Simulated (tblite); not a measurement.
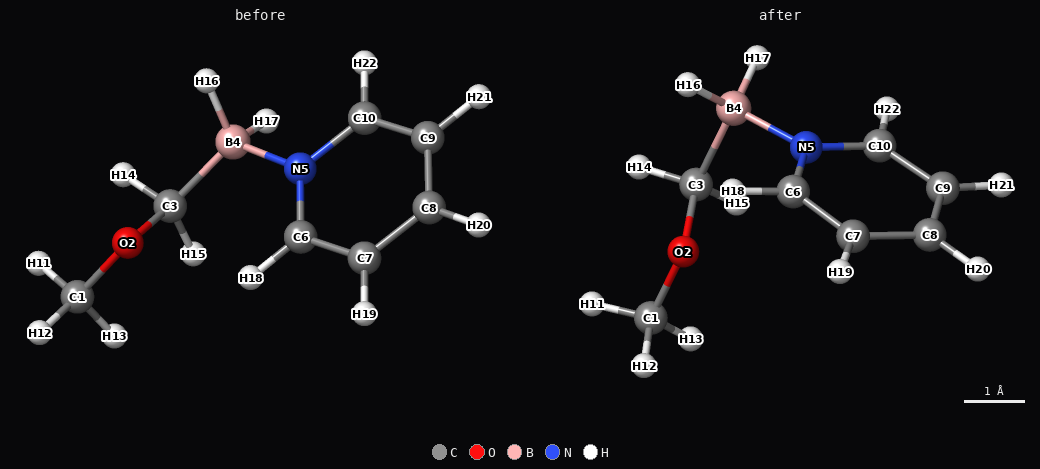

The structure of C$_{7}$H$_{12}$BNO before (left) and after (right) a relaxation, at one scale.

The picture is a ball-and-stick view, seen at a tilt.

All numbers below come from tblite, GFN2-xTB geometry optimisation, gas phase. 

### What changed between the two?

Over 207 geometry steps the energy falls by 15.1 kcal/mol. The atom that moves furthest after the best rigid fit is H21 (1.90 Å). By element the largest moves are H 1.90 Å, C 1.08 Å, B 0.75 Å, O 0.65 Å, N 0.46 Å. Near-neighbour distances that change, for instance: C3–B4 1.552 → 1.652 Å, N5–C10 1.368 → 1.330 Å, O2–C3 1.388 → 1.424 Å, B4–N5 1.520 → 1.554 Å. Among the angles between lasting bonds that change: C3–B4–N5 117.3° → 102.3°, C1–O2–C3 102.2° → 113.2°, H16–B4–H17 104.0° → 114.1°. Among other motions, torsion angles change about B4–N5 by about 70°. The run took 1.4 s on 1 thread of Arm Neoverse V2, with other jobs on the host.
